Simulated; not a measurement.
A correction line for MP2/def2-SVP: atomisation energy

The atomisation energy (no zero-point term) in kJ/mol of 6 Si-containing radicals: x at MP2/def2-SVP, y at CCSD(T)/CBS estimate. Shapes, held fixed at every level: PBE0-D4/def2-TZVP. Flexible molecules stand in one conformer, not always the lowest. Programs: an electronic-structure code.

| molecule | x (kJ/mol) | y (kJ/mol) |
| --- | --- | --- |
| SiH(NH2)(SiH3) | 2423 | 2664 |
| C2H5OSi (SMILES C=C[SiH2][O]) | 3115 | 3296 |
| Si3H7O (SMILES [SiH3]O[SiH][SiH3]) | 3129 | 3408 |
| CH6FSi2 (SMILES F[SiH2]C[SiH2]) | 3157 | 3359 |
| C2H6FSi (SMILES [CH2]C[SiH2]F) | 3479 | ? |
| Si(CH3)(NH2)2 | 3581 | 3868 |

Fit y = c + s·x to the known rows and predict y for C2H6FSi.


1. Means of the 5 rows: x = 3081.00, y = 3319.0.
2. Σ(Δx)² = 692200, Σ(Δx·Δy) = 712020, so the slope is 712020/692200 = 1.0286.
3. Intercept: 3319.0 − (1.0286) × 3081.00 = 149.9. The largest residual of the fit is 58.
4. C2H6FSi: 149.9 + 1.0286 × 3479 = 3728 kJ/mol.

CCSD(T)/CBS estimate gives 3658 kJ/mol, so the prediction is off by +70 kJ/mol, about the largest residual. Uncorrected, MP2/def2-SVP misses C2H6FSi by -179 kJ/mol, and the other rows by 238 on average. The line overshoots: the miss goes from -179 to +70. Left out in turn, the other rows are missed by 75 kJ/mol on average. Open shells run unrestricted. The CBS estimate extrapolates MP2 from def2-TZVPP and def2-QZVPP and adds CCSD(T) − MP2 in the triple-zeta set, cores frozen.

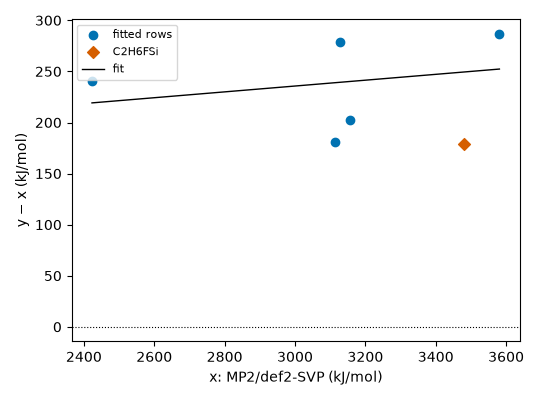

The correction y − x against x, with the fitted line and the withheld molecule.

Wall time of the runs with 9 to 11 atoms in the input: CCSD(T)/def2-SVP single point (6 runs), 3.8 to 13 s each; MP2/def2-QZVPP single point (6 runs), 18 to 63 s each; CCSD(T)/def2-TZVPP single point (6 runs), 3.3 to 16 min each. They ran on 2 to 4 threads of various AMD EPYC and Arm Neoverse processors (where recorded). This isn't a like-for-like benchmark. Some hosts were shared, and the program was a development build.
